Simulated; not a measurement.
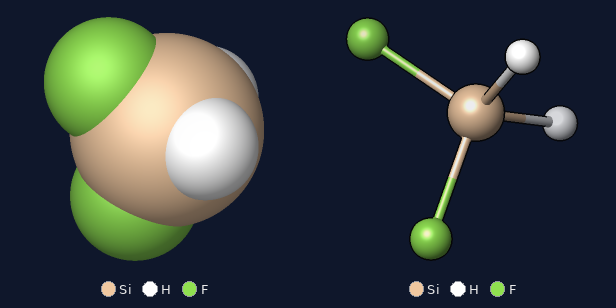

(Drawn from a calculation with the program.)

Two views of one molecule.

### Give the formula.

F2H2Si, 5 atoms: 2 fluorine, 2 hydrogen and 1 silicon.

### What is the point group of this geometry?

C2v.

### How many sets of symmetry-equivalent atoms are there?

3: 1 Si, 2 H, 2 F.

Cost: the PBE0-D4/def2-TZVP relaxation behind this (5 atoms in its input) needed 3 s (wall time) on 4 threads of Arm Neoverse V2. The host was shared, and the program was a development build.
